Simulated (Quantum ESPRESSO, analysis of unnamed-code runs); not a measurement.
**Vibrations at H_O in SiO2 (P4_2/mnm) from displaced atoms (Quantum ESPRESSO)**

Aim: the highest vibrational modes at H_O in SiO2 (P4_2/mnm), charge +1, from forces under small displacements. Model: a cell of 96 host atoms with 1 O taken out and 1 H put in.

Program: Quantum ESPRESSO 7.5. Level of theory: Quantum ESPRESSO plane-wave DFT, PBEsol, GBRV 1.5 PBEsol potentials; relaxation and finite-displacement force constants of a defect supercell. Results are calculated unless marked as measured.

### 1. Starting point

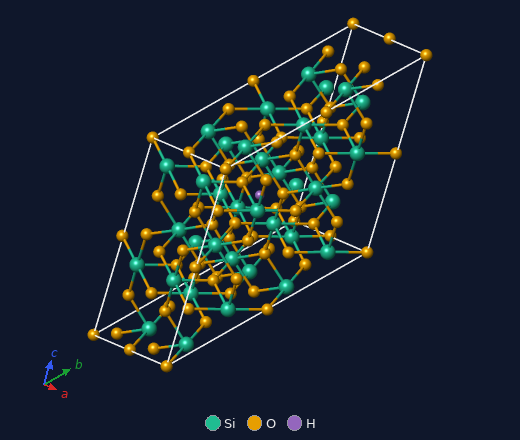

Start, viewed slightly off an axis; silicon teal, oxygen orange, hydrogen purple. Bonds to atoms that aren't drawn are left out. Some periodic images of atoms are drawn too.

The cell holds 96 atoms: 32 Si, 63 O and 1 H. Its edges and angles: a = 9.957 Å, b = 9.957 Å, c = 11.868 Å, α = 53.4°, β = 53.4°, γ = 73.2°. It derives from SiO2. Nearest the centre at fractional (0.528, 0.722, 0.375): H81 at 0.01 Å, Si74 at 1.76 Å, Si85 at 1.77 Å, Si28 at 1.81 Å, O83 at 2.28 Å, O79 at 2.51 Å, O30 at 2.51 Å, O80 at 2.52 Å. The cell carries charge +1.

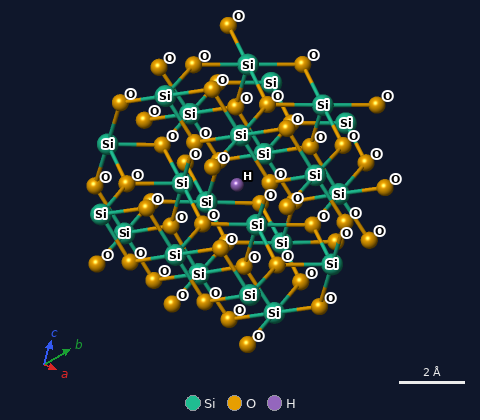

The atoms within 5 Å of the centre.

The host's cell was relaxed beforehand at this level; the supercell's shortest repeat is 10.0 Å, and it is sampled at the zone centre.

### 2. Relaxation

Harmonic modes want a structure without forces; the start is slightly displaced and has no symmetry.

Input file pw.in:

```
&CONTROL
  calculation = 'relax'
  prefix = 'pwscf'
  outdir = './tmp'
  pseudo_dir = './pseudo'
  tprnfor = .true.
  disk_io = 'low'
  nstep = 90
  forc_conv_thr = 0.00047
  etot_conv_thr = 0.0001
/
&SYSTEM
  ibrav = 0
  nat = 96
  ntyp = 3
  ecutwfc = 45
  ecutrho = 360
  nbnd = 261
  occupations = 'smearing'
  smearing = 'fd'
  degauss = 0.00073499
  tot_charge = 1
  nosym = .true.
/
&ELECTRONS
  conv_thr = 1d-07
  electron_maxstep = 100
  mixing_beta = 0.5
/
&IONS
  ion_dynamics = 'bfgs'
/
ATOMIC_SPECIES
Si    28.0850 si_pbesol_v1.uspp.F.UPF
O     15.9990 o_pbesol_v1.2.uspp.F.UPF
H      1.0080 h_pbesol_v1.4.uspp.F.UPF
CELL_PARAMETERS angstrom
   0.0000000000    8.3921798998    5.3582623875
   8.3921798998    0.0000000000    5.3582623875
   8.3921798998    8.3921798998    0.0000000000
ATOMIC_POSITIONS angstrom
Si     0.0000184523    0.0044811831   -0.0041120678
Si     4.1827310723    4.1892698881    2.6642564954
[... 8 atom lines left out ...]
O      3.3592022969    5.0028592672    1.3248878107
[... 10 atom lines left out ...]
O      9.1883075984    7.5695547593    4.0157538510
[... 1 atom line left out ...]
O      7.5663246478    9.2158190676    3.9888104939
[... 1 atom line left out ...]
Si     8.4025209583    4.1911817486    5.3527337491
[... 1 atom line left out ...]
Si    10.4856696689    6.2994237608    6.6960164277
[... 1 atom line left out ...]
O      9.6696355399    5.4976912250    5.3680587150
[... 4 atom lines left out ...]
O      7.5807050752    5.0436969158    4.0062209429
O      7.5688851295    5.0131066256    6.7052231838
[... 1 atom line left out ...]
Si    12.5960684642    8.3766747623    5.3570746677
Si    10.4907541775    6.2783176555    4.0225943771
[... 4 atom lines left out ...]
O     11.3155115688    7.0953880858    5.3699472538
[... 2 atom lines left out ...]
O     11.7719362287    9.1914882314    4.0351755920
O     11.7661908542    9.2053476601    6.6859285383
Si    -0.0093910965    4.1769240726    2.6979872335
[... 1 atom line left out ...]
Si     2.0876289220    6.2892346459    4.0102933249
Si     6.2942543113   10.4845958721    6.6933291586
O      1.2634307382    5.4680966194    2.7039420570
[... 1 atom line left out ...]
O      2.9330896744    7.0862601768    2.6760033660
[... 3 atom lines left out ...]
O      3.3655304215    9.1878739749    4.0387297685
[... 1 atom line left out ...]
Si     4.1894727718    8.3845604852    2.6885824326
[... 9 atom lines left out ...]
O      7.5780582025   13.4148013783    3.9940398304
[... 2 atom lines left out ...]
Si     8.3694774837    8.3896800770    8.0228179509
Si     6.2694827050    6.3017201409    6.6969070050
Si    10.4963228028   10.4753854506    9.3670882963
[... 1 atom line left out ...]
O      9.6645446390    9.6816302526    8.0424899201
O      7.1384479561    7.0871787056    5.3715809232
O      7.1067282219    7.1078600954    8.0156456239
H      9.1992126091    7.5893922422    6.6965908088
O      9.2073313318    7.5738835331    9.3942777243
O      7.5779221948    9.1731092812    6.6874468961
O      7.5487123342    9.1573439400    9.3690074479
Si     8.4121832975    8.3928866984    5.3406742019
[... 1 atom line left out ...]
Si    10.4909448634   10.4894229479    6.6984039883
Si    14.6983959093   14.6946033341    9.3801947486
O      9.6606462329    9.6839558897    5.3479986813
[... 6 atom lines left out ...]
O     11.7793506391   13.4021221407    9.3998937281
K_POINTS gamma
```

Command:

```console
$ OMP_NUM_THREADS=1 mpirun -n 4 pw.x -in pw.in > pw.out
```

Output:

```text
[shortened: banners, details of potentials and solvers, and blank lines are left out]
     gamma-point specific algorithms are used
     one sub-group per band group will be used
     scalapack distributed-memory algorithm (size of sub-group:  2*  2 procs)
     bravais-lattice index     =            0
     lattice parameter (alat)  =      18.8158  a.u.
     unit-cell volume          =    5093.3104 (a.u.)^3
     number of atoms/cell      =           96
     number of atomic types    =            3
     number of electrons       =       506.00
     number of Kohn-Sham states=          261
     kinetic-energy cutoff     =      45.0000  Ry
     charge density cutoff     =     360.0000  Ry
     scf convergence threshold =      1.0E-07
     mixing beta               =       0.5000
     number of iterations used =            8  plain     mixing
     energy convergence thresh.=      1.0E-04
     force convergence thresh. =      4.7E-04
     Exchange-correlation= SLA  PW   PSX  PSC
                           (   1   4  10   8   0   0   0)
     nstep                     =           90
     crystal axes: (cart. coord. in units of alat)
               a(1) = (   0.000000   0.842852   0.538146 )
               a(2) = (   0.842852   0.000000   0.538146 )
               a(3) = (   0.842852   0.842852   0.000000 )
     PseudoPot. # 1 for Si read from file:
     si_pbesol_v1.uspp.F.UPF
     Pseudo is Ultrasoft + core correction, Zval =  4.0
[...]
PseudoPot. # 2 for O  read from file:
     o_pbesol_v1.2.uspp.F.UPF
     Pseudo is Ultrasoft + core correction, Zval =  6.0
[...]
PseudoPot. # 3 for H  read from file:
     h_pbesol_v1.4.uspp.F.UPF
     Pseudo is Ultrasoft, Zval =  1.0
     atomic species   valence    mass     pseudopotential
     Si                4.00    28.08500     Si( 1.00)
     O                 6.00    15.99900     O ( 1.00)
     H                 1.00     1.00800     H ( 1.00)
     No symmetry found
     site n.     atom                  positions (alat units)
         1        Si     tau(   1) = (   0.0000019   0.0004501  -0.0004130  )
         2        Si     tau(   2) = (   0.4200841   0.4207408   0.2675792  )
         3        Si     tau(   3) = (   0.2108035   0.2127319   0.1337950  )
         4        Si     tau(   4) = (   0.6312039   0.6328766   0.4041473  )
[...]
number of k points=     1  Fermi-Dirac smearing, width (Ry)=  0.0007
                       cart. coord. in units 2pi/alat
        k(    1) = (   0.0000000   0.0000000   0.0000000), wk =   2.0000000
     Dense  grid:   293747 G-vectors     FFT dimensions: ( 120, 120, 135)
     Smooth grid:   103830 G-vectors     FFT dimensions: (  81,  81,  96)
     Check: negative core charge=   -0.000001
     starting charge     506.9792, renormalised to     506.0000
     Self-consistent Calculation
     iteration #  1     ecut=    45.00 Ry     beta= 0.50
     total energy              =   -2342.94985561 Ry
     estimated scf accuracy    <      18.00277420 Ry
     iteration #  2     ecut=    45.00 Ry     beta= 0.50
     total energy              =   -2348.05129160 Ry
     estimated scf accuracy    <       1.29854696 Ry
     iteration #  3     ecut=    45.00 Ry     beta= 0.50
     total energy              =   -2348.12084318 Ry
     estimated scf accuracy    <       0.17098156 Ry
[...]
[... 64 further cycles ...]
[...]
estimated scf accuracy    <       0.00000017 Ry
     iteration #  4     ecut=    45.00 Ry     beta= 0.50
     total energy              =   -2348.27008420 Ry
     estimated scf accuracy    <       0.00000002 Ry
     iteration #  5     ecut=    45.00 Ry     beta= 0.50
     total energy              =   -2348.27008420 Ry
     estimated scf accuracy    <          1.6E-09 Ry
     iteration #  6     ecut=    45.00 Ry     beta= 0.50
     End of self-consistent calculation
          k = 0.0000 0.0000 0.0000 ( 12937 PWs)   bands (ev):
   -12.1923 -11.1639 -10.9704 -10.9399 -10.9228 -10.9137 -10.8868 -10.8476
   -10.8313 -10.8081 -10.7949 -10.7873 -10.6822 -10.4465 -10.4301  -9.6272
    -9.5292  -9.4622  -9.4506  -9.4099  -9.4027  -9.3523  -9.3438  -9.3393
    -9.3383  -9.2576  -9.2291  -9.2199  -9.1969  -9.1644  -9.1514  -8.9402
[...]
the Fermi energy is    13.8178 ev
!    total energy              =   -2348.27008420 Ry
     estimated scf accuracy    <          8.4E-11 Ry
     smearing contrib. (-TS)   =       0.00000000 Ry
     internal energy E=F+TS    =   -2348.27008420 Ry
     The total energy is F=E-TS. E is the sum of the following terms:
     one-electron contribution =    -258.65029645 Ry
     hartree contribution      =     513.95901458 Ry
     xc contribution           =    -606.92611072 Ry
     ewald contribution        =   -1996.65269161 Ry
     convergence has been achieved in   6 iterations
     Forces acting on atoms (cartesian axes, Ry/au):
     atom    1 type  1   force =     0.00011955   -0.00029767   -0.00006270
     atom    2 type  1   force =     0.00015880   -0.00009171    0.00007288
     atom    3 type  1   force =     0.00004050   -0.00013154   -0.00009464
     atom    4 type  1   force =    -0.00012900   -0.00022574   -0.00006667
[...]
Total force =     0.003254     Total SCF correction =     0.000023
     Energy error            =      2.6E-05 Ry
     Gradient error          =      8.5E-04 Ry/Bohr
     number of scf cycles    =  12
     number of bfgs steps    =  11
     energy             old  =   -2348.2700577894 Ry
     energy             new  =   -2348.2700841990 Ry
     CASE: energy            _new < energy            _old
     new trust radius        =       0.0021622087 bohr
     new conv_thr            =       0.0000000010 Ry
ATOMIC_POSITIONS (angstrom)
Si              -0.0047346915       -0.0004559420        0.0086531788
Si               4.2193542579        4.1676036651        2.6962085682
Si               2.1011485975        2.0889181175        1.3387883956
Si               6.2964664200        6.2888738145        4.0141356554
[...]
Check: negative core charge=   -0.000001
     Self-consistent Calculation
     iteration #  1     ecut=    45.00 Ry     beta= 0.50
     total energy              =   -2348.27009730 Ry
     estimated scf accuracy    <       0.00000572 Ry
     iteration #  2     ecut=    45.00 Ry     beta= 0.50
     total energy              =   -2348.27009770 Ry
     estimated scf accuracy    <       0.00000073 Ry
     iteration #  3     ecut=    45.00 Ry     beta= 0.50
     total energy              =   -2348.27009780 Ry
     estimated scf accuracy    <       0.00000010 Ry
     iteration #  4     ecut=    45.00 Ry     beta= 0.50
     total energy              =   -2348.27009781 Ry
     estimated scf accuracy    <          9.9E-09 Ry
     iteration #  5     ecut=    45.00 Ry     beta= 0.50
     End of self-consistent calculation
          k = 0.0000 0.0000 0.0000 ( 12937 PWs)   bands (ev):
   -12.1924 -11.1648 -10.9709 -10.9395 -10.9224 -10.9136 -10.8869 -10.8474
   -10.8310 -10.8081 -10.7951 -10.7872 -10.6824 -10.4463 -10.4301  -9.6280
    -9.5294  -9.4624  -9.4503  -9.4101  -9.4030  -9.3521  -9.3429  -9.3397
    -9.3382  -9.2577  -9.2290  -9.2200  -9.1967  -9.1637  -9.1507  -8.9402
[...]
the Fermi energy is    13.8181 ev
!    total energy              =   -2348.27009782 Ry
     estimated scf accuracy    <          9.1E-10 Ry
     smearing contrib. (-TS)   =       0.00000000 Ry
     internal energy E=F+TS    =   -2348.27009782 Ry
     The total energy is F=E-TS. E is the sum of the following terms:
     one-electron contribution =    -258.66572979 Ry
     hartree contribution      =     513.96660582 Ry
     xc contribution           =    -606.92611602 Ry
     ewald contribution        =   -1996.64485783 Ry
     convergence has been achieved in   5 iterations
     Forces acting on atoms (cartesian axes, Ry/au):
     atom    1 type  1   force =     0.00013115   -0.00022940   -0.00007478
     atom    2 type  1   force =     0.00005313   -0.00002455    0.00002366
     atom    3 type  1   force =     0.00003984    0.00004534   -0.00006845
     atom    4 type  1   force =    -0.00011229   -0.00010216   -0.00003707
[...]
Total force =     0.002361     Total SCF correction =     0.000048
     Energy error            =      1.4E-05 Ry
     Gradient error          =      4.4E-04 Ry/Bohr
     bfgs converged in  13 scf cycles and  12 bfgs steps
     (criteria: energy <  1.0E-04 Ry, force <  4.7E-04 Ry/Bohr)
     End of BFGS Geometry Optimization
     Final energy             =   -2348.2700978158 Ry
Begin final coordinates
ATOMIC_POSITIONS (angstrom)
Si              -0.0047346915       -0.0004559420        0.0086531788
Si               4.2193542579        4.1676036651        2.6962085682
Si               2.1011485975        2.0889181175        1.3387883956
Si               6.2964664200        6.2888738145        4.0141356554
[...]
End final coordinates
   JOB DONE.
```

The job ended after 11 min (4 MPI ranks of Arm Neoverse V1, shared host; peak memory 2 GiB; 45 min of CPU time).

Step by step:

| step | energy less that of the first step (eV) |
| --- | --- |
| 0 | 0.0000 |
| 1 | -1.1811 |
| 2 | -1.4082 |
| 3 | -1.4852 |
| 4 | -1.5188 |
| 5 | -1.5342 |
| 6 | -1.5438 |
| 7 | -1.5501 |
| 8 | -1.5543 |
| 9 | -1.5564 |
| 10 | -1.5572 |
| 11 | -1.5576 |
| 12 | -1.5578 |

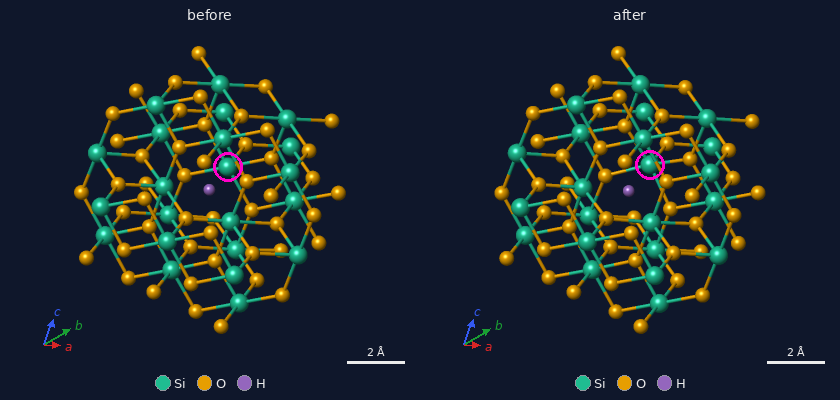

Before and after: the atoms that start within 5 Å of the centre. Si28, which moves most, is ringed if it is among them.

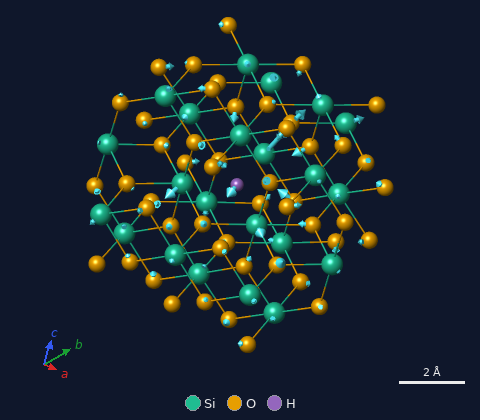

Displacements in the relaxation near the centre, exaggerated; the longest in the cell stands for 0.20 Å.

The atoms that moved most (Å):

| atom | dx | dy | dz | length |
| --- | --- | --- | --- | --- |
| Si28 | 0.138 | -0.144 | 0.001 | 0.199 |
| Si85 | -0.071 | 0.045 | -0.016 | 0.085 |
| H81 | -0.059 | 0.051 | 0.001 | 0.078 |
| O11 | 0.064 | -0.039 | 0.014 | 0.077 |
| O53 | 0.008 | 0.043 | -0.061 | 0.075 |
| O55 | -0.058 | 0.030 | -0.034 | 0.073 |
| Si74 | -0.027 | 0.048 | 0.047 | 0.072 |
| O84 | 0.015 | 0.057 | 0.024 | 0.064 |

From the first step to the last the energy fell by 1.558 eV, and the largest move was 0.20 Å (Si28).

### 3. Displaced atoms

Forces at +u and −u give one row of force constants by a central difference; the threshold is tighter, since small differences of forces are read.

4 atoms, the light atom and those nearest to it (Si28, Si74, H81 and Si85) are moved by ±0.015 Å along x, y and z, one at a time: 24 runs. The first:

Input file pw.in:

```
&CONTROL
  calculation = 'scf'
  prefix = 'pwscf'
  outdir = './tmp'
  pseudo_dir = './pseudo'
  tprnfor = .true.
  disk_io = 'low'
/
&SYSTEM
  ibrav = 0
  nat = 96
  ntyp = 3
  ecutwfc = 45
  ecutrho = 360
  nbnd = 261
  occupations = 'smearing'
  smearing = 'fd'
  degauss = 0.00073499
  tot_charge = 1
  nosym = .true.
/
&ELECTRONS
  conv_thr = 2d-09
  electron_maxstep = 100
  mixing_beta = 0.5
  startingpot = 'file'
  startingwfc = 'file'
/
ATOMIC_SPECIES
Si    28.0850 si_pbesol_v1.uspp.F.UPF
O     15.9990 o_pbesol_v1.2.uspp.F.UPF
H      1.0080 h_pbesol_v1.4.uspp.F.UPF
CELL_PARAMETERS angstrom
   0.0000000000    8.3921798998    5.3582623875
   8.3921798998    0.0000000000    5.3582623875
   8.3921798998    8.3921798998    0.0000000000
ATOMIC_POSITIONS angstrom
Si    -0.0047346915   -0.0004559420    0.0086531788
Si     4.2193542579    4.1676036651    2.6962085682
[... 25 atom lines left out ...]
Si    10.6385602211    6.1554934549    6.6967136208
[... 26 atom lines left out ...]
O      2.8754990085    7.1159606557    2.6424980880
[... 18 atom lines left out ...]
Si     8.3420410484    8.4376717849    8.0693256503
[... 6 atom lines left out ...]
H      9.1402454680    7.6406835016    6.6978536796
[... 1 atom line left out ...]
O      7.5785214651    9.2007406749    6.6968128615
[... 1 atom line left out ...]
Si     8.3412249787    8.4376355577    5.3242146801
[... 10 atom lines left out ...]
O     11.7690237438   13.4012439087    9.3886371466
K_POINTS gamma
```

Output:

```text
[shortened: banners, details of potentials and solvers, and blank lines are left out]
[banner, memory and clock lines left out]
     gamma-point specific algorithms are used
     one sub-group per band group will be used
     bravais-lattice index     =            0
     lattice parameter (alat)  =      18.8158  a.u.
     unit-cell volume          =    5093.3104 (a.u.)^3
     number of atoms/cell      =           96
     number of atomic types    =            3
     number of electrons       =       506.00
     number of Kohn-Sham states=          261
     kinetic-energy cutoff     =      45.0000  Ry
     charge density cutoff     =     360.0000  Ry
     scf convergence threshold =      2.0E-09
     mixing beta               =       0.5000
     number of iterations used =            8  plain     mixing
     Exchange-correlation= SLA  PW   PSX  PSC
                           (   1   4  10   8   0   0   0)
     crystal axes: (cart. coord. in units of alat)
[...]
Check: negative core charge=   -0.000001
     The initial density is read from file :
     ./tmp/pwscf.save/charge-density
     Self-consistent Calculation
     iteration #  1     ecut=    45.00 Ry     beta= 0.50
     total energy              =   -2348.26943655 Ry
     estimated scf accuracy    <       0.00140406 Ry
     iteration #  2     ecut=    45.00 Ry     beta= 0.50
[...]
total energy              =   -2348.26985240 Ry
     estimated scf accuracy    <          3.1E-09 Ry
     iteration #  8     ecut=    45.00 Ry     beta= 0.50
[...]
k = 0.0000 0.0000 0.0000 ( 12937 PWs)   bands (ev):
   -12.1950 -11.1881 -10.9712 -10.9388 -10.9196 -10.9133 -10.8900 -10.8492
[...]
the Fermi energy is    13.8174 ev
!    total energy              =   -2348.26985240 Ry
     estimated scf accuracy    <          2.0E-10 Ry
[...]
convergence has been achieved in   8 iterations
     Forces acting on atoms (cartesian axes, Ry/au):
     atom    1 type  1   force =     0.00030955   -0.00022102   -0.00027869
[...]
Total force =     0.021462     Total SCF correction =     0.000036
```

Run time: 62 s. Hardware: 4 MPI ranks; peak memory 1.5 GiB; 4.1 min of CPU time.

Force on H81 when it is itself moved (eV/Å):

| move | Fx | Fy | Fz |
| --- | --- | --- | --- |
| −x | 0.0797 | -0.0324 | -0.0045 |
| +x | -0.0860 | 0.0264 | -0.0042 |
| −y | -0.0324 | 0.0800 | -0.0042 |
| +y | 0.0264 | -0.0857 | -0.0045 |
| −z | -0.0026 | -0.0033 | 0.0663 |
| +z | -0.0024 | -0.0037 | -0.0749 |

The 24 runs took 24 min together.

### 4. The modes

The force constants among the moved atoms are symmetrised, corrected on the diagonal by the sum over all atoms, weighted by the masses and diagonalised.

Frequencies (cm⁻¹): 426, 472, 493, 498, 548, 551, 565, 643, 668, 982, 1132, 1426.

The highest, neighbours within 1.3 cm⁻¹ together:

| mode (cm⁻¹) | modes | mostly on | share |
| --- | --- | --- | --- |
| 1426 | 1 | H81 | 0.99 |
| 1132 | 1 | H81 | 0.99 |
| 982 | 1 | H81 | 1.00 |
| 668 | 1 | 3 Si atoms | 1.00 |
| 643 | 1 | Si28 | 0.98 |
| 565 | 1 | 3 Si atoms | 0.99 |
| 551 | 1 | 2 Si atoms | 0.98 |
| 548 | 1 | Si28 | 0.98 |

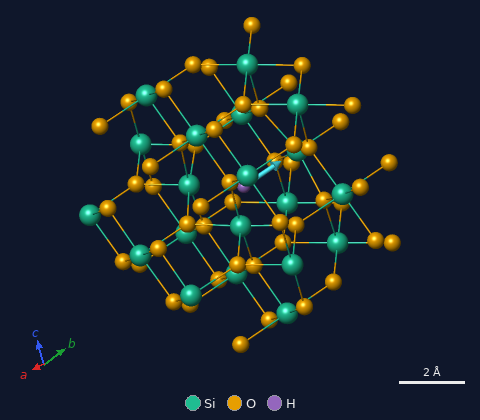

Displacements in the mode at 1426 cm⁻¹; arrows are exaggerated.

With one mass changed (modes that lie mostly on that atom and can be followed):

| atom | new mass (u) | mode (cm⁻¹) | with the new mass (cm⁻¹) | old over new |
| --- | --- | --- | --- | --- |
| H81 | 2.014 | 1426 | 1014 | 1.406 |
| H81 | 2.014 | 1132 | 807 | 1.403 |
| H81 | 2.014 | 982 | 698 | 1.408 |

### 5. What came out

| Quantity | Value |
| --- | --- |
| atoms displaced | 4 |
| highest modes | 1426, 1132, 982, 668 cm⁻¹ |
| highest mode lies on | H81, share 0.99 |

What this shows: The highest mode lies at 1426 cm⁻¹, with a share of 0.99 on H81. In the relaxed cell the nearest neighbours of H81 are Si74 at 1.78 Å, Si85 at 1.78 Å and Si28 at 2.10 Å. A mass of 2.01 u on H81 moves the 1426 cm⁻¹ mode to 1014 cm⁻¹, a ratio of 1.406 against 1.414 for the atom alone on a fixed wall. The host's spectrum isn't part of this session; modes inside it are discrete here only because the other atoms are held. The runs told in this session's steps took 35 min of wall time together, on 4 MPI ranks. Limits: harmonic modes at zero temperature, one cell at the zone centre, and PBEsol's own bond lengths, which move frequencies by a few per cent; hydrogen in a bridge or a short hydrogen bond is strongly anharmonic, and modes on the outer displaced atoms depend on the cut.

[Logs are printed without paths, hosts, clocks, repeated set-up lines and the standing remarks that a program may print on its own settings, such as how far it seeks lower states.]

[Hosts, paths, dates, database ids (printed as entryN), source tags and the programs' standing remarks are cut or masked in the printed files.]
